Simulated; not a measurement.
# Cs on Al(100): change of the work function

Aim: the work function of Al(100) at several coverages of Cs (hollow site), and the dipole that each adsorbate carries.

Program: an electronic-structure code. Level of theory: plane-wave DFT, PBE, built-in PAW. Results are calculated unless marked as measured.

**1. Starting point**

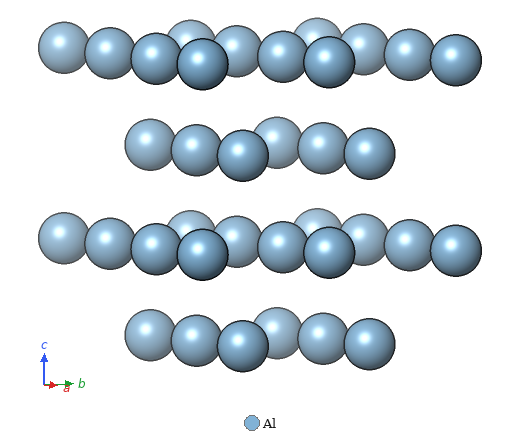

Start, viewed from the side, with the c axis up; aluminium light blue. 3×2×1 cells are drawn. Some periodic images of atoms are drawn too.

The cell holds 4 atoms: 4 Al. Its edges and angles: a = 2.864 Å, b = 2.864 Å, c = 24.075 Å, α = 90.0°, β = 90.0°, γ = 90.0°. Vacuum lies along c.

**2. The clean slab**

The bare slab comes first, as the zero from which every change is counted. The two lowest layers are held at bulk places and the upper ones relax. The dipole correction removes the false field that a one-sided slab makes across the periodic vacuum, so each face gets a flat vacuum level of its own.

Input file input.yaml:

```yaml
crystal:
  lattice:
    - [2.8637824638, 0.0, 0.0]
    - [0.0, 2.8637824638, 0.0]
    - [0.0, 0.0, 24.075]
  atoms:
    - { symbol: Al, position: [0.5, 0.5, 0.3738317757] }
    - { symbol: Al, position: [0.0, 0.0, 0.4579439252] }
    - { symbol: Al, position: [0.5, 0.5, 0.5420560748] }
    - { symbol: Al, position: [0.0, 0.0, 0.6261682243] }
kpoints:
  mp_grid: { grid: [10, 10, 1] }
hamiltonian:
  xc: pbe
scf:
  occupations: { method: fermi_dirac, width: 0.1 }
  convergence: { dr2_threshold: 1.0e-08 }
efield:
  axis: 3
  dipole_correction: true
  ramp_position: 0.97
  ramp_width: 0.06
relax:
  f_tol: 0.02
  max_steps: 60
  constraints: [{ sites: [0, 1] }]
output:
  write_potential: true
  write_density: true
  volumetric_format: npy
```

Run with:

```console
$ dft run input.yaml --threads 2 --pin off --max-ram 3072MiB --backend cpu --events-out ev --progress --plain --runs-dir out
```

Numbers of over 12 decimals in the logs are rounded to 6 here.

Output:

```text
Engine: dft, aarch64-unknown-linux-gnu
Pseudopotentials: kind: paw
Pseudopotential: Al, paw, valence charge 3, recommended cutoff 420 eV (normal), Al.paw
Functional definition: PBE
  parameter kappa = 0.804
  parameter beta = 0.066725
  exchange = pbe_x(kappa = kappa, mu = beta*pi^2/3)
  correlation = pbe_c(beta = beta)
Crystal: 4 atoms, lattice volume = 197.445 Å³
Basis set: ecut = 420 eV, 3877 PW (Γ), exchange–correlation on 40×40×324 points (8 copies of the dense FFT grid, shifted against one another)
Bands: 10, of which v1, the nominal top of the filled ones, is band 6 counted from 1 (5 counted from 0)
Symmetry: 8 space group operations
k-points: 21 of 100
Non-local potential: Al, projectors of the file, l = 0: 2, l = 1: 2, l = 2: 1
PAW form: soft (Blöchl's): semilocal exchange-correlation on the pseudo side does not see the compensation charge
PAW one-centre angular grid: Al, 110 points (default); XC on 64 Gauss nodes
Initial density: superposition of atomic densities (neutral atoms: chi_scale 0, normalization atom), corrected by the library's trained network
Initial wavefunctions: pseudopotential atomic-orbital guess
Functional: x = pbe(κ = 0.804, μ = 0.219515), c = pbe(β = 0.066725)
SCF iter   1: F=—  HF=-2149.024311 eV  |F-HF|=—  |Δ(HF+E_count)|=         —  Δρ=1.17e-3  dr2=6.88e-3  ethr=1.77e-3  p=0.000 e·Å  D=4.85e-14 V/Å  ΔV_dip=-0.00 eV  dr2_dipole=2.43e-11  V_vac-E_F(+/−)=4.18/4.18 eV  ⟨swp⟩=8.0  Hψ=1869  notcnv=0
efield: sawtooth ramp at fractional position 0.9700 (set: `efield.ramp_position`, or a place that a band, a saddle search or an elastic batch's reference lends), width 0.0600; the density the first Hamiltonian is built on has a dipole p = 0.000 e·Å; the dipole correction subtracts the counter field D = 4.85e-14 V/Å, which shifts the + side's vacuum level by -0.00 eV against the − side's; the planar-averaged density in the ramp window peaks in size at 7.4e-6 e/Å³
preconditioner: auto → LDOS  [metal: Δε(μ)=0.082 eV  Ē_g=6.208 eV  σ=0.100 eV  W_gap=0.20  n_scr=12 (ndim 8)  ℏωp=9.2 eV  f_vac=0.539  D(μ)=2.20/eV (n_scr^D=10)  β→1.0]
SCF iter   2: F=—  HF=-2149.023751 eV  |F-HF|=—  |Δ(HF+E_count)|=   5.60e-4  Δρ=3.01e-4  dr2=2.23e-4  ethr=5.73e-5  p=0.000 e·Å  D=1.54e-5 V/Å  ΔV_dip=-0.00 eV  dr2_dipole=4.73e-10  V_vac-E_F(+/−)=4.35/4.35 eV  ⟨swp⟩=2.4  Hψ=510  notcnv=0
SCF iter   3: F=—  HF=-2149.023943 eV  |F-HF|=—  |Δ(HF+E_count)|=   1.92e-4  Δρ=9.38e-5  dr2=6.22e-5  ethr=1.86e-6  p=0.000 e·Å  D=9.18e-7 V/Å  ΔV_dip=-0.00 eV  dr2_dipole=5.05e-13  V_vac-E_F(+/−)=4.35/4.35 eV  ⟨swp⟩=2.4  Hψ=387  notcnv=0
SCF iter   4: F=—  HF=-2149.024117 eV  |F-HF|=—  |Δ(HF+E_count)|=   1.74e-4  Δρ=2.94e-5  dr2=1.97e-6  ethr=5.18e-7  p=0.000 e·Å  D=1.50e-6 V/Å  ΔV_dip=-0.00 eV  dr2_dipole=3.36e-11  V_vac-E_F(+/−)=4.35/4.35 eV  ⟨swp⟩=2.6  Hψ=340  notcnv=0
SCF iter   5: F=—  HF=-2149.024120 eV  |F-HF|=—  |Δ(HF+E_count)|=   3.03e-6  Δρ=4.03e-6  dr2=7.99e-8  ethr=1.64e-8  p=0.000 e·Å  D=4.58e-7 V/Å  ΔV_dip=-0.00 eV  dr2_dipole=2.54e-12  V_vac-E_F(+/−)=4.35/4.35 eV  ⟨swp⟩=2.5  Hψ=385  notcnv=0
SCF iter   6: F=-2149.024120 eV  HF=-2149.024120 eV  |F-HF|=6.96e-9  |Δ(HF+E_count)|=   8.29e-8  Δρ=5.82e-7  dr2=2.87e-9  ethr=8.33e-11  p=-0.000 e·Å  D=-5.04e-8 V/Å  ΔV_dip=0.00 eV  dr2_dipole=2.56e-13  V_vac-E_F(+/−)=4.34/4.34 eV  ⟨swp⟩=10.0  Hψ=1476  notcnv=0
SCF 1 converged in 6 iterations: F = -2149.024120 eV  dr2 = 2.87e-9
  greatest PAW one-centre occupation: 0.476 electrons in one spin orbital (limit 2), on the Al atom at site 3 (counted from 0), in its partial waves of l = 0
relax step   1: F+E_penalty+E_count = -2149.02412048 eV  Δ(F+E_penalty+E_count) = +0.000e0 eV  max|allowed force component| = 1.720e-1 eV/Å  Δτ_max = 0.0000 Å  (6 SCF iters, accepted)
Initial density: handed on by an earlier stage of this run
Initial wavefunctions: those handed on with the density
iter 1 solved again at ethr=9.27e-4 eV; its pass at ethr=3.10e-3 eV (dr2=1.11e-1 eV) is discarded
SCF iter   1: F=—  HF=-2149.049537 eV  |F-HF|=—  |Δ(HF+E_count)|=         —  Δρ=2.50e-3  dr2=1.04e-1  ethr=9.27e-4  p=-0.000 e·Å  D=-5.84e-8 V/Å  ΔV_dip=0.00 eV  dr2_dipole=1.41e-2  V_vac-E_F(+/−)=4.34/4.34 eV  ⟨swp⟩=1.3  Hψ=1606  notcnv=0
efield: sawtooth ramp at fractional position 0.9700 (set: `efield.ramp_position`, or a place that a band, a saddle search or an elastic batch's reference lends), width 0.0600; the density the first Hamiltonian is built on has a dipole p = -0.000 e·Å; the dipole correction subtracts the counter field D = -5.84e-8 V/Å, which shifts the + side's vacuum level by +0.00 eV against the − side's; the planar-averaged density in the ramp window peaks in size at 1.1e-7 e/Å³
preconditioner: auto → LDOS  [metal: Δε(μ)=0.106 eV  Ē_g=6.100 eV  σ=0.100 eV  W_gap=0.25  n_scr=12 (ndim 8)  ℏωp=9.2 eV  f_vac=0.527  D(μ)=2.23/eV (n_scr^D=10)  β→1.0]
SCF iter   2: F=—  HF=-2149.038886 eV  |F-HF|=—  |Δ(HF+E_count)|=   1.07e-2  Δρ=7.61e-4  dr2=1.54e-2  ethr=8.68e-4  p=0.001 e·Å  D=5.53e-4 V/Å  ΔV_dip=-0.01 eV  dr2_dipole=4.23e-3  V_vac-E_F(+/−)=4.33/4.34 eV  ⟨swp⟩=1.9  Hψ=258  notcnv=0
SCF iter   3: F=—  HF=-2149.038247 eV  |F-HF|=—  |Δ(HF+E_count)|=   6.39e-4  Δρ=2.45e-4  dr2=3.33e-4  ethr=1.28e-4  p=0.001 e·Å  D=9.29e-4 V/Å  ΔV_dip=-0.02 eV  dr2_dipole=3.91e-5  V_vac-E_F(+/−)=4.31/4.33 eV  ⟨swp⟩=1.9  Hψ=298  notcnv=0
SCF iter   4: F=—  HF=-2149.038311 eV  |F-HF|=—  |Δ(HF+E_count)|=   6.37e-5  Δρ=5.07e-5  dr2=4.31e-5  ethr=2.78e-6  p=0.001 e·Å  D=7.18e-4 V/Å  ΔV_dip=-0.02 eV  dr2_dipole=1.95e-6  V_vac-E_F(+/−)=4.31/4.32 eV  ⟨swp⟩=2.3  Hψ=358  notcnv=0
SCF iter   5: F=—  HF=-2149.038506 eV  |F-HF|=—  |Δ(HF+E_count)|=   1.95e-4  Δρ=1.29e-5  dr2=3.67e-6  ethr=3.59e-7  p=0.001 e·Å  D=8.74e-4 V/Å  ΔV_dip=-0.02 eV  dr2_dipole=7.27e-7  V_vac-E_F(+/−)=4.30/4.33 eV  ⟨swp⟩=2.0  Hψ=299  notcnv=0
SCF iter   6: F=—  HF=-2149.038507 eV  |F-HF|=—  |Δ(HF+E_count)|=   5.67e-7  Δρ=2.55e-6  dr2=1.16e-7  ethr=3.06e-8  p=0.001 e·Å  D=9.04e-4 V/Å  ΔV_dip=-0.02 eV  dr2_dipole=2.42e-8  V_vac-E_F(+/−)=4.30/4.32 eV  ⟨swp⟩=1.7  Hψ=266  notcnv=0
SCF iter   7: F=-2149.038507 eV  HF=-2149.038507 eV  |F-HF|=3.63e-9  |Δ(HF+E_count)|=   5.32e-8  Δρ=6.84e-7  dr2=2.95e-9  ethr=8.33e-11  p=0.001 e·Å  D=9.18e-4 V/Å  ΔV_dip=-0.02 eV  dr2_dipole=3.78e-11  V_vac-E_F(+/−)=4.30/4.32 eV  ⟨swp⟩=9.9  Hψ=1461  notcnv=0
SCF 2 converged in 7 iterations: F = -2149.038507 eV  dr2 = 2.95e-9
  greatest PAW one-centre occupation: 0.478 electrons in one spin orbital (limit 2), on the Al atom at site 3 (counted from 0), in its partial waves of l = 0
relax step   2: F+E_penalty+E_count = -2149.03850683 eV  Δ(F+E_penalty+E_count) = -1.439e-2 eV  max|allowed force component| = 6.225e-2 eV/Å  Δτ_max = 0.1950 Å  (7 SCF iters, accepted)
SCF iter   1: F=—  HF=-2149.042203 eV  |F-HF|=—  |Δ(HF+E_count)|=         —  Δρ=7.85e-4  dr2=9.68e-3  ethr=9.80e-4  p=0.001 e·Å  D=9.18e-4 V/Å  ΔV_dip=-0.02 eV  dr2_dipole=1.86e-3  V_vac-E_F(+/−)=4.30/4.32 eV  ⟨swp⟩=3.7  Hψ=921  notcnv=0
efield: sawtooth ramp at fractional position 0.9700 (set: `efield.ramp_position`, or a place that a band, a saddle search or an elastic batch's reference lends), width 0.0600; the density the first Hamiltonian is built on has a dipole p = 0.001 e·Å; the dipole correction subtracts the counter field D = 9.18e-4 V/Å, which shifts the + side's vacuum level by -0.02 eV against the − side's; the planar-averaged density in the ramp window peaks in size at 7.4e-8 e/Å³
preconditioner: auto → LDOS  [metal: Δε(μ)=0.147 eV  Ē_g=6.146 eV  σ=0.100 eV  W_gap=0.33  n_scr=12 (ndim 8)  ℏωp=9.2 eV  f_vac=0.533  D(μ)=2.19/eV (n_scr^D=10)  β→1.0]
SCF iter   2: F=—  HF=-2149.040948 eV  |F-HF|=—  |Δ(HF+E_count)|=   1.26e-3  Δρ=2.24e-4  dr2=8.62e-4  ethr=8.07e-5  p=0.001 e·Å  D=8.33e-4 V/Å  ΔV_dip=-0.02 eV  dr2_dipole=1.53e-4  V_vac-E_F(+/−)=4.31/4.33 eV  ⟨swp⟩=2.3  Hψ=465  notcnv=0
SCF iter   3: F=—  HF=-2149.040914 eV  |F-HF|=—  |Δ(HF+E_count)|=   3.35e-5  Δρ=6.24e-5  dr2=2.47e-5  ethr=7.18e-6  p=0.001 e·Å  D=5.61e-4 V/Å  ΔV_dip=-0.01 eV  dr2_dipole=1.77e-6  V_vac-E_F(+/−)=4.31/4.33 eV  ⟨swp⟩=1.9  Hψ=295  notcnv=0
SCF iter   4: F=—  HF=-2149.041097 eV  |F-HF|=—  |Δ(HF+E_count)|=   1.83e-4  Δρ=1.32e-5  dr2=1.63e-6  ethr=2.06e-7  p=0.001 e·Å  D=6.55e-4 V/Å  ΔV_dip=-0.02 eV  dr2_dipole=1.35e-8  V_vac-E_F(+/−)=4.31/4.33 eV  ⟨swp⟩=2.4  Hψ=351  notcnv=0
SCF iter   5: F=—  HF=-2149.041096 eV  |F-HF|=—  |Δ(HF+E_count)|=   9.11e-7  Δρ=3.47e-6  dr2=9.30e-8  ethr=1.36e-8  p=0.001 e·Å  D=6.42e-4 V/Å  ΔV_dip=-0.02 eV  dr2_dipole=6.05e-9  V_vac-E_F(+/−)=4.32/4.33 eV  ⟨swp⟩=2.5  Hψ=339  notcnv=0
SCF iter   6: F=-2149.041096 eV  HF=-2149.041096 eV  |F-HF|=7.28e-9  |Δ(HF+E_count)|=   5.73e-8  Δρ=7.80e-7  dr2=3.13e-9  ethr=8.33e-11  p=0.001 e·Å  D=6.39e-4 V/Å  ΔV_dip=-0.02 eV  dr2_dipole=4.75e-11  V_vac-E_F(+/−)=4.32/4.33 eV  ⟨swp⟩=9.5  Hψ=1429  notcnv=0
SCF 3 converged in 6 iterations: F = -2149.041096 eV  dr2 = 3.13e-9
relax step   3: F+E_penalty+E_count = -2149.04109648 eV  Δ(F+E_penalty+E_count) = -2.590e-3 eV  max|allowed force component| = 1.518e-2 eV/Å  Δτ_max = 0.0640 Å  (6 SCF iters, accepted)
NSCF: frozen V_eff on 21 k-points
the search or the solves at the SCF's close seem to have found levels that the self-consistency loop had missed (the run counts 1). By its estimate they hold under 1e-12 electrons; where the run keeps them, the occupations were computed again with them
WARN: The output density's exchange-correlation potential varies sharply where the density is thin. Do not read a vacuum level from v_tot or v_xc, or from such a field of the output density. On a cell that repeats whose density bears no net charge and no dipole along the vacuum's axis use v_es (v_loc + v_h of the components); under efield.dipole_correction with no amplitude use v_es + v_field, which holds any externa [...]
SCF converged after 6 iterations
Free energy (F): -2149.041096 eV
Harris-Foulkes:  -2149.041096 eV  (|F-HF|=7.28e-9)
Internal energy: -2148.971543 eV  (E = F + TS)
E sigma→0 (E₀):  -2149.006320 eV
Entropy (-TS):   -0.069553 eV (-17.388 meV/atom)
Fermi energy:    -0.159494 eV
Dipole field:    D = 0.000649 V/Å  (p = 0.000708 e·Å, saw-weighted, corrected)
Work function:   Φ+ = 4.3154 eV   Φ− = 4.3310 eV
Levels:          The Fermi level and band energies are counted from a zero that moves with the ramp; work functions are not
--- Per-component energies (eV) ---
  E_band       = -49.959344
  E_kinetic    = 84.921119
  E_local      = -2702.669772  (includes V_loc(G=0)·N_el)
  E_nonlocal   = 41.869471
  E_hartree    = 1325.791522
  E_xc         = -155.529253
  E_vxc        = -111.249436  (∫ρ·V_xc dr)
  E_paw        = -1869.047449  (= ΣΔE_a)
  E_vpaw       = -14.412949  (= ΣTr[D̂ρ^β])
  E_aug_tail   = -0.000008  (compensation charges beyond the density's cutoff)
  E_efield     = 0.000000  (sawtooth field / dipole correction)
  E_vefield    = -0.000410  (∫n·V_field dr)
  E_ewald      = 1125.692827
  E_smearing   = -0.069553  (= −TS)
  E_closure    = -0.000000  (closes the sum)
  Σ components = -2149.041096   (vs F -2149.041096, Δ=0.00e0)
--- Forces (eV/Å), atoms counted from 1 ---
  atom   1  Al    -0.00000000     0.00000000    -0.15943958
  atom   2  Al     0.00000000     0.00000000     0.13715330
  atom   3  Al    -0.00000000     0.00000000     0.01517779
  atom   4  Al    -0.00000000     0.00000000     0.00710663
  max |Σ_I F_I| component: 1.86e-6 eV/Å
--- Band table (eV; the first three rows and the last of 21) ---
  k-point 0: bands = ["-10.6376", "-9.3450", "-7.2131", "-4.4968", "-2.1719", "1.1678", "3.2419", "4.1184", "4.3728", "5.6490"]
  k-point 1: bands = ["-10.4577", "-9.1665", "-7.0365", "-4.3210", "-2.0045", "1.3310", "3.1663", "3.4145", "4.2998", "4.3254"]
  k-point 2: bands = ["-9.9196", "-8.6325", "-6.5080", "-3.7958", "-1.5046", "0.4087", "1.6347", "1.8723", "3.6938", "3.9629"]
  k-point 20: bands = ["-2.4891", "-2.4891", "-1.3042", "-1.3042", "-1.1920", "-1.1471", "0.1437", "0.1840", "0.7076", "0.7076"]
--- Relaxed structure (3 steps of the walk, 3 accepted, 0 SCFs on fresh bases) ---
  F+E_penalty+E_count = -2149.04109648 eV   max|allowed force component| = 1.518e-2 eV/Å
  atoms:
    - { symbol: Al, position: [0.5, 0.5, 0.373832] }
    - { symbol: Al, position: [0.0, 0.0, 0.457944] }
    - { symbol: Al, position: [0.5, 0.5, 0.545374] }
    - { symbol: Al, position: [0, 0.0, 0.631610] }
```

Run time: 13 s. Hardware: 2 threads of Arm Neoverse N1, shared host; peak memory 0.35 GiB; 24 s of CPU time.

The steps of the relaxation:

```
step  energy less that of the first step (eV)  largest force component (eV/Å)
   1                                   0.0000                          0.1720
   2                                  -0.0144                          0.0623
   3                                  -0.0170                          0.0152
```

Forces are held to the 8 operations that the run works with; a distortion that breaks them can't arise in this run.

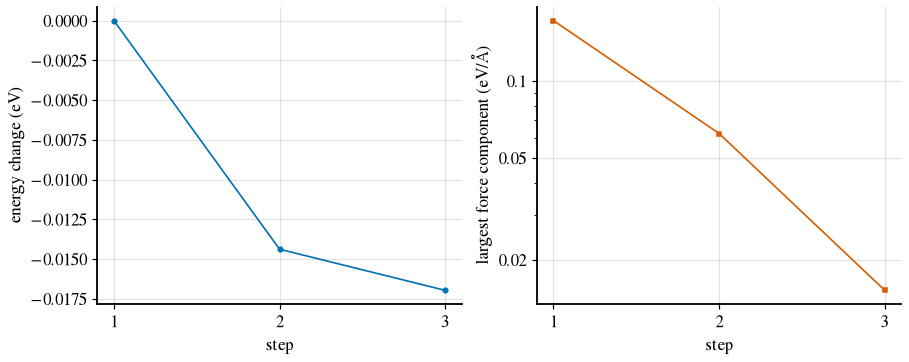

Energy and largest force along the relaxation.

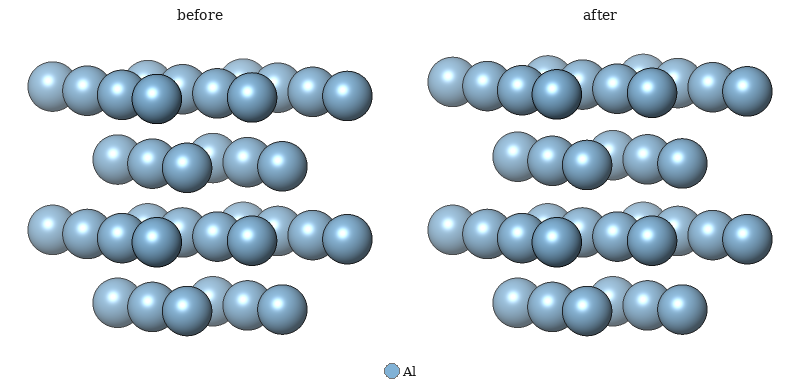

The structure before and after the relaxation, drawn at the same scale.

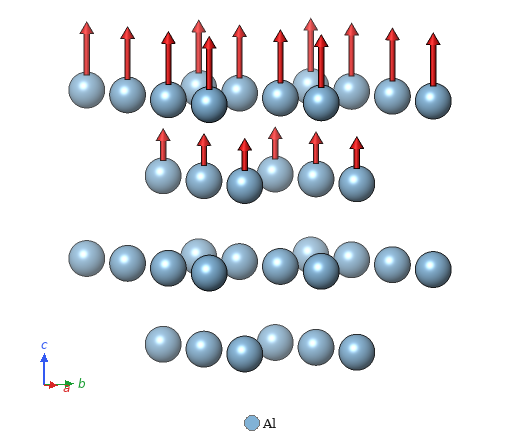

Displacements in the relaxation, exaggerated; the longest in the cell stands for 0.13 Å. 3×2×1 cells are drawn. Some periodic images of atoms are drawn too.

The atoms that moved most (Å):

```
atom     dx     dy     dz  length
 Al4  0.000  0.000  0.131   0.131
 Al3  0.000  0.000  0.080   0.080
```

The relaxed structure:

```xyz
4
Lattice="2.8638 0.0000 0.0000 0.0000 2.8638 0.0000 0.0000 0.0000 24.0750" Properties=species:S:1:pos:R:3
Al    1.4319    1.4319    9.0000
Al    0.0000    0.0000   11.0250
Al    1.4319    1.4319   13.1299
Al    0.0000    0.0000   15.2060
```

Numbers from this step:

```yaml
energy_at_zero_smearing: -2149.0063 eV
work_function_upper_face: 4.315 eV
dipole_along_the_normal: 7.08e-4 e·Å
```

Running mean over 2.025 Å of the planar mean; the ramp of the sawtooth is left out. Electron's electrostatic potential energy less the Fermi level against z:

```
z (Å)  electron's electrostatic potential energy less the Fermi level (eV)
    3                                                                 4.33
    4                                                                 4.33
    5                                                                 4.33
    6                                                                 4.27
    7                                                                 3.54
    8                                                               -0.456
    9                                                                -4.11
   10                                                                -4.56
   11                                                                -4.57
   12                                                                -4.31
   13                                                                -4.47
   14                                                                -4.35
   15                                                                -4.21
   16                                                                -1.43
   17                                                                 3.03
   18                                                                 4.21
   19                                                                 4.31
   20                                                                 4.31
   21                                                                 4.32
```

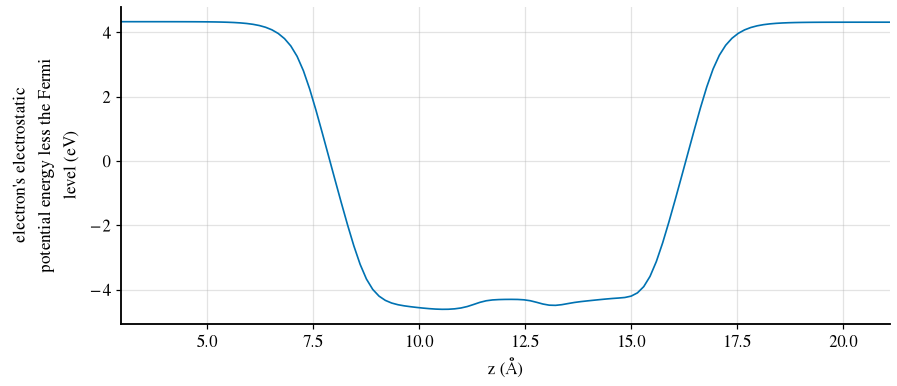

Electron's electrostatic potential energy less the Fermi level, plotted against z.

The relaxation took 3 steps and lowered the energy by 0.017 eV; the largest force on the free atoms ends at 0.015 eV/Å.

The work function of the upper face is 4.32 eV.

[end of part 1 of 6]

[Logs are printed without paths, hosts, clocks, repeated set-up lines and the standing remarks that a program may print on its own settings, such as how far it seeks lower states.]

[Hosts, paths, dates, database ids (printed as entryN), source tags and the programs' standing remarks are cut or masked in the printed files.]

[Maps of the electrostatic potential energy from the program leave out the sawtooth potential of an applied field or a dipole correction, so their vacuum need not be flat; planar profiles and work functions include it.]
